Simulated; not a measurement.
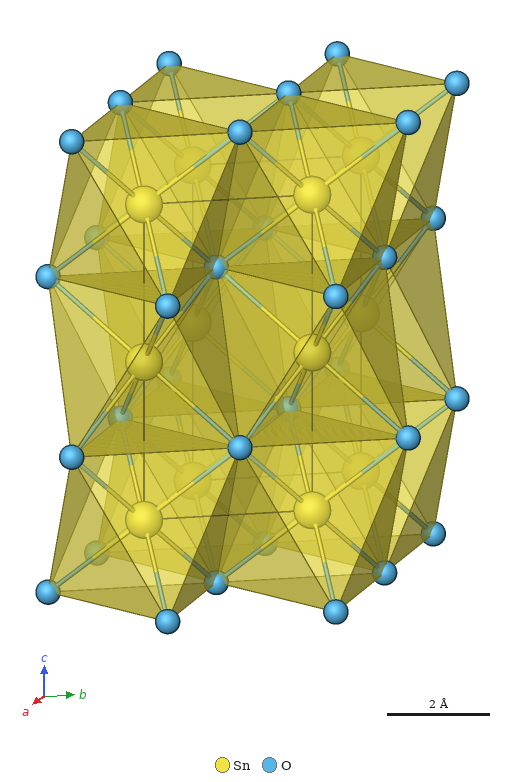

The input geometry (polyhedral view of the cell of the calculation, seen slightly off an axis; polyhedra are completed across the faces of the cell).

**SnO: Wannier-function calculation**

System: SnO (P6₃/mmc, 4 atoms in the cell).
Method: DFT, PBE, plane waves, PAW, no spin polarisation.

The structure was built on a prototype by a generator. The geometry comes from this level: r2SCAN. It belongs to a series of runs on one base structure; here: plain search.

The input
```yaml
crystal:
  lattice:
    - [3.4232701772, 0.0, 0.0]
    - [-1.7116350886, 2.9646389374, 0.0]
    - [0.0, 0.0, 6.417955429]
  atoms:
    - { symbol: Sn, position: [0.0, 0.0, 0.0] }
    - { symbol: Sn, position: [0.0, 0.0, 0.5] }
    - { symbol: O, position: [0.3333333333, 0.6666666667, 0.25] }
    - { symbol: O, position: [0.6666666667, 0.3333333333, 0.75] }
kpoints:
  mp_grid: { grid: [6, 6, 4] }
  band_path:
    path:
      - [[0.0, 0.0, 0.0], [0.5, -2.240188866711e-17, 3.792416006794e-35], [0.3333333333333, 0.3333333333333, 1.056928041505e-34], [0.0, 0.0, 0.0], [1.153031456438e-52, -1.486945911165e-51, 0.5], [0.5, -2.240188866711e-17, 0.5], [0.3333333333333, 0.3333333333333, 0.5], [1.153031456438e-52, -1.486945911165e-51, 0.5]]
      - [[0.5, -2.240188866711e-17, 0.5], [0.5, -2.240188866711e-17, 3.792416006794e-35]]
      - [[0.3333333333333, 0.3333333333333, 0.5], [0.3333333333333, 0.3333333333333, 1.056928041505e-34]]
    npoints: 10
hamiltonian:
  xc: pbe
scf:
  occupations: { method: fermi_dirac, width: 0.02 }
  n_extra_bands: 6
output:
  forces: false
  stress: false
  eigenvalues: true
  wannier:
    kmesh: [6, 6, 4]
    projections: [{ species: O, l: p, shell: 2 }]
    minimise: true
    write_hr: true
    conv_tol: 1.0e-08
    max_iter: 1000
    stability_check: false
  write_density: true
  write_potential: true
  elf: true
  volumetric_format: npy
```

File wannier.win
```
! dft wannier90 interface
! projections by site (counted from 0) and shell: 2 2P, 3 2P
! states of the run's bands (counted from 1): combinations of 13-20
! their least projectability: 0.5409
num_bands = 6
num_wann  = 6
num_iter  = 2000
conv_tol = 1e-8
conv_window = 5
guiding_centres = true
write_hr = true

begin unit_cell_cart
Ang
       3.4232701771579364                      0.0                      0.0
      -1.7116350885789682       2.9646389374364284                      0.0
                      0.0                      0.0              6.417955429
end unit_cell_cart

begin atoms_frac
Sn                       0.0                      0.0                      0.0
Sn                       0.0                      0.0                      0.5
O         0.3333333333333333       0.6666666666666666                     0.25
O         0.6666666666666666       0.3333333333333333                     0.75
end atoms_frac

mp_grid = 6 6 4
```

Run as:
```bash
dft run input.yaml --threads 4 --pin off --max-ram 3686MiB --backend cpu --events-out ev --progress --plain --runs-dir out
```

Output
```
scf.n_extra_bands = 6 over 20 filled bands (N_el = 40.0): the run solves 26 bands
Engine: dft, aarch64-unknown-linux-gnu
Pseudopotentials: kind: paw
Pseudopotential: Sn, paw, valence charge 14, recommended cutoff 420 eV (normal), Sn.paw
Pseudopotential: O, paw, valence charge 6, recommended cutoff 420 eV (normal), O.paw
Functional definition: PBE
  parameter kappa = 0.804
  parameter beta = 0.06672455060314922
  exchange = pbe_x(kappa = kappa, mu = beta*pi^2/3)
  correlation = pbe_c(beta = beta)
Crystal: 4 atoms, lattice volume = 65.134 Å³
Basis set: ecut = 420 eV, 1305 PW (Γ)
Bands: 26, of which v1, the nominal top of the filled ones, is band 20 counted from 1 (19 counted from 0)
Symmetry: 24 space group operations
Space group: P63/mmc (ITA 194), of the structure as read, at distance tolerance 4.0e-5 Å
k-points: 21 of 144
Non-local potential: Sn, projectors of the file, l = 0: 2, l = 1: 2, l = 2: 2, l = 3: 2
Non-local potential: O, projectors of the file, l = 0: 2, l = 1: 2, l = 2: 1
PAW form: soft (Blöchl's): semilocal exchange-correlation on the pseudo side does not see the compensation charge
PAW one-centre angular grid: Sn, 590 points (default); XC on 64 Gauss nodes
PAW one-centre angular grid: O, 110 points (default); XC on 64 Gauss nodes
Initial density: superposition of atomic densities (neutral atoms: chi_scale 0, normalization atom), corrected by the library's trained network
Initial wavefunctions: pseudopotential atomic-orbital guess
Functional: x = pbe(κ = 0.804, μ = 0.2195149727645171), c = pbe(β = 0.06672455060314922)
SCF iter   1: F=—  HF=-13181.290281 eV  |F-HF|=—  |Δ(HF+E_count)|=         —  Δρ=1.47e-3  dr2=7.55e-4  ethr=1.77e-3  ⟨swp⟩=6.7  Hψ=2572  notcnv=0
preconditioner: auto → Resta (q_TF=auto, 2.515 Å⁻¹)  ε∞=3.5  [insulator: Δε(μ)=0.200 eV  Ē_g=18.253 eV  σ=0.020 eV  W_gap=0.83  n_scr=22 (ndim 8)  ℏωp=29.1 eV  f_vac=0.003  D(μ)=0.58/eV (n_scr^D=2)  ε∞_Penn≈3.5]
SCF iter   2: F=—  HF=-13181.289599 eV  |F-HF|=—  |Δ(HF+E_count)|=   6.82e-4  Δρ=7.34e-4  dr2=2.62e-4  ethr=1.89e-6  ⟨swp⟩=2.0  Hψ=1170  notcnv=0  defer=11
SCF iter   3: F=—  HF=-13181.289929 eV  |F-HF|=—  |Δ(HF+E_count)|=   3.30e-4  Δρ=3.83e-4  dr2=5.46e-5  ethr=6.55e-7  ⟨swp⟩=2.0  Hψ=1034  notcnv=0  defer=11
SCF iter   4: F=—  HF=-13181.289930 eV  |F-HF|=—  |Δ(HF+E_count)|=   2.23e-7  Δρ=1.65e-4  dr2=1.14e-5  ethr=1.36e-7  ⟨swp⟩=2.3  Hψ=900  notcnv=0  defer=11
SCF iter   5: F=—  HF=-13181.289925 eV  |F-HF|=—  |Δ(HF+E_count)|=   4.35e-6  Δρ=2.28e-5  dr2=1.91e-7  ethr=2.85e-8  ⟨swp⟩=2.0  Hψ=937  notcnv=0  defer=11
SCF iter   6: F=-13181.289925 eV  HF=-13181.289925 eV  |F-HF|=3.92e-8  |Δ(HF+E_count)|=   3.43e-8  Δρ=9.39e-6  dr2=3.43e-8  ethr=2.50e-10  ⟨swp⟩=5.2  Hψ=1638  notcnv=0
SCF 1 converged in 6 iterations: F = -13181.289925 eV  dr2 = 3.43e-8
  greatest PAW one-centre occupation: 0.993 electrons in one spin orbital (limit 2), on the Sn atom at site 0 (counted from 0), in its partial waves of l = 2
NSCF: frozen V_eff on 93 k-points
NSCF: frozen V_eff on 25 k-points
the Wannier pass solved 25 of the 144 points of its mesh, and has the states at the others by symmetry: states obtained by the crystal's operations at points that were solved too leave a residual of 2.34e-13 eV (read by the count's bands and the next), within 5.56e-6 eV
SCF converged after 6 iterations
Free energy (F): -13181.289925 eV
Harris-Foulkes:  -13181.289925 eV  (|F-HF|=3.92e-8)
Internal energy: -13181.289161 eV  (E = F + TS)
E sigma→0 (E₀):  -13181.289543 eV
Entropy (-TS):   -0.000765 eV (-0.191 meV/atom)
Fermi energy:    11.098241 eV
--- Per-component energies (eV) ---
  E_band       = -137.087996
  E_kinetic    = 717.432156
  E_local      = -2080.353321  (includes V_loc(G=0)·N_el)
  E_nonlocal   = 30.003001
  E_hartree    = 1172.679230
  E_xc         = -915.194696
  E_vxc        = -382.655906  (∫ρ·V_xc dr)
  E_paw        = -8579.089375  (= ΣΔE_a)
  E_vpaw       = -766.887154  (= ΣTr[D̂ρ^β])
  E_aug_tail   = 0.004582  (compensation charges beyond the density's cutoff)
  E_ewald      = -3526.770738
  E_smearing   = -0.000765  (= −TS)
  E_closure    = -0.000000  (closes the sum)
  Σ components = -13181.289925   (vs F -13181.289925, Δ=0.00e0)
--- Band table (eV; the first three rows and the last of 21) ---
  k-point 0: bands = ["-10.9141", "-10.7830", "-10.7830", "-10.7694", "-10.7694", "-10.7227", "-10.7227", "-10.7022", "-10.6478", "-10.6478", "-7.7388", "-7.2123", "1.6405", "3.8317", "7.0555", "7.9353", "7.9353", "8.1523", "8.1523", "10.3765", "11.5521", "17.0362", "17.0362", "18.1022", "18.3836", "18.3836"]
  k-point 1: bands = ["-10.8829", "-10.7810", "-10.7810", "-10.7714", "-10.7714", "-10.7330", "-10.7118", "-10.7118", "-10.6589", "-10.6589", "-7.6691", "-7.2976", "1.8940", "3.3852", "7.5601", "7.9692", "7.9692", "8.1222", "8.1222", "9.6559", "12.4299", "16.0544", "17.1574", "17.1574", "18.0648", "18.0648"]
  k-point 2: bands = ["-10.8078", "-10.8078", "-10.7762", "-10.7762", "-10.7762", "-10.7762", "-10.6854", "-10.6854", "-10.6854", "-10.6854", "-7.4911", "-7.4911", "2.5619", "2.5619", "8.0473", "8.0473", "8.0473", "8.0473", "8.5799", "8.5799", "14.0221", "14.0221", "17.5255", "17.5255", "17.5255", "17.5255"]
  k-point 20: bands = ["-10.8214", "-10.8214", "-10.7396", "-10.7396", "-10.7278", "-10.7278", "-10.7220", "-10.7220", "-10.7172", "-10.7172", "-6.7452", "-6.7452", "3.7240", "3.7240", "5.3232", "5.3232", "7.5170", "7.5170", "9.8956", "9.8956", "11.2717", "11.2717", "14.4717", "14.4717", "15.6265", "15.6265"]
Wannier search: line search 1 of at most 1000: gauge-dependent spread (as the search counts it) 0.2633316 Å², largest recent change 9.2e-3 Å² against conv_tol 1.0e-8 Å², 0 stops escaped
WARN: [file] 32 periodic images of 32 elements of H(R) lie 4.88e-4 to 1.95e-3 Å beyond their element's nearest image, near the 9.77e-4 Å window within which an element is shared among its images; whether they share it moves the interpolated H(k) by 3.0e-2 eV (Frobenius norm, root mean square over the Brillouin zone); at the model's own mesh points H(k) does not change
```

File v_z.tsv
```
# z_ang	v_es[eV]	v_tot[eV]
# format = dft-planar-average/11
# xc	pbe
# density_cutoff_ev	1680
# datasets	Sn=:simpson_from_first_knot:soft	O=:simpson_from_first_knot:soft
# lattice	3.423270177	0.000000000	0.000000000
# lattice	-1.711635089	2.964638937	0.000000000
# lattice	0.000000000	0.000000000	6.417955429
# sites	4
# site	50	0.000000000	0.000000000	0.000000000
# site	50	0.000000000	0.000000000	3.208977715
# site	8	0.000000000	1.976425958	1.604488857
# site	8	1.711635089	0.988212979	4.813466572
0.000000	8.147422e0	-5.277825e0
0.142621	7.812577e0	-5.374884e0
0.285242	7.045348e0	-5.493459e0
0.427864	6.327954e0	-5.327178e0
0.570485	6.234791e0	-4.520490e0
0.713106	6.996105e0	-3.052983e0
0.855727	8.426203e0	-1.282063e0
0.998349	9.296397e0	-4.353430e-1
1.140970	9.089155e0	-8.629472e-1
1.283591	8.448703e0	-1.764220e0
1.426212	7.768992e0	-2.676909e0
1.568834	7.403746e0	-3.180817e0
1.711455	7.529220e0	-3.005002e0
1.854076	8.091865e0	-2.243442e0
1.996697	8.792631e0	-1.290908e0
2.139318	9.288727e0	-5.403157e-1
2.281940	9.010673e0	-6.724814e-1
2.424561	7.685134e0	-2.142390e0
2.567182	6.501390e0	-3.863737e0
2.709803	6.181772e0	-5.012178e0
2.852425	6.640203e0	-5.472423e0
2.995046	7.457891e0	-5.447679e0
3.137667	8.058208e0	-5.306560e0
3.280288	8.058208e0	-5.306560e0
3.422910	7.457891e0	-5.447679e0
3.565531	6.640203e0	-5.472423e0
3.708152	6.181772e0	-5.012178e0
3.850773	6.501390e0	-3.863737e0
3.993394	7.685134e0	-2.142390e0
4.136016	9.010673e0	-6.724814e-1
4.278637	9.288727e0	-5.403157e-1
4.421258	8.792631e0	-1.290908e0
4.563879	8.091865e0	-2.243442e0
4.706501	7.529220e0	-3.005002e0
4.849122	7.403746e0	-3.180817e0
4.991743	7.768992e0	-2.676909e0
5.134364	8.448703e0	-1.764220e0
5.276986	9.089155e0	-8.629472e-1
5.419607	9.296397e0	-4.353430e-1
5.562228	8.426203e0	-1.282063e0
5.704849	6.996105e0	-3.052983e0
5.847471	6.234791e0	-4.520490e0
5.990092	6.327954e0	-5.327178e0
6.132713	7.045348e0	-5.493459e0
6.275334	7.812577e0	-5.374884e0
```

File wannier.spreads.toml
```
omega_i_ang2 = 11.668674962301225
omega_d_ang2 = 0.010437425674425774
omega_od_ang2 = 0.25159489794812645
omega_total_ang2 = 11.930707285923777
least_projectability = 0.5408804716462767
b_vectors_match_mmn = true
n_iter = 17
converged = true

[[wannier]]
r = [-0.000000000018790602630549957, 1.9029238066352216, 1.604488857275077]
spread = 1.8565168589452172

[[wannier]]
r = [1.7116350885896765, 1.0617151307805623, 4.813466571742003]
spread = 1.8565168589493943

[[wannier]]
r = [-0.00000000003413598632659615, 2.048659199030106, 1.6044888572261669]
spread = 1.856824741611331

[[wannier]]
r = [1.7116350885811917, 0.9159797383865902, 4.813466571772679]
spread = 1.856824741617043

[[wannier]]
r = [-0.000000000004502318011728959, 1.976403556015389, 1.60448885723599]
spread = 2.2520120423857604

[[wannier]]
r = [1.7116350885679215, 0.988235381418214, 4.813466571760849]
spread = 2.252012042415288
```

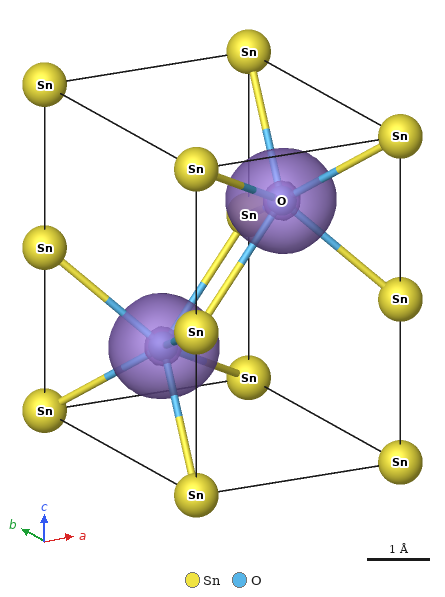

Isosurface of the electron localisation function at 0.65 (purple), seen at an oblique angle. Core shells and regions of very low density are left out. Sticks mark near contacts. The outline is the cell set on symmetry axes. Values along the shortest contacts: Sn–O (2.55 Å): the ELF is about 0.20 at the midpoint. The fields are those of the smooth PAW valence density.

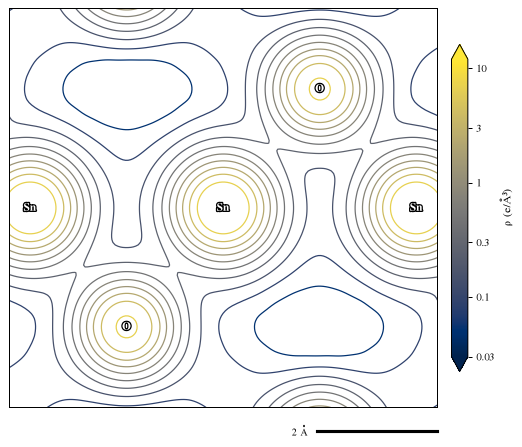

Valence pseudo-density on the (110) plane of the conventional cell. Atoms in the plane: Sn and O. Sn–O (2.55 Å): the density is about 0.27 e/Å³ at the midpoint. Away from the nuclei the density in this plane falls to 0.03 e/Å³ at its lowest.

Results in brief

```tsv
quantity	value
outcome	converged
space group (tolerance 0.01 Å)	P6₃/mmc (194)
electrons treated	40
free energy	−13181.2899 eV
total spread of the Wannier functions	11.931 Å²
Fermi energy	11.098 eV
band gap	none (metallic)
hardware	4 threads of Arm Neoverse V1, 24 GiB of memory available, shared host
wall time	2.1 s (CPU time 7.6 s)
peak memory	0.36 GiB
```

Notes

Settings chosen away from the usual ones: plain search.
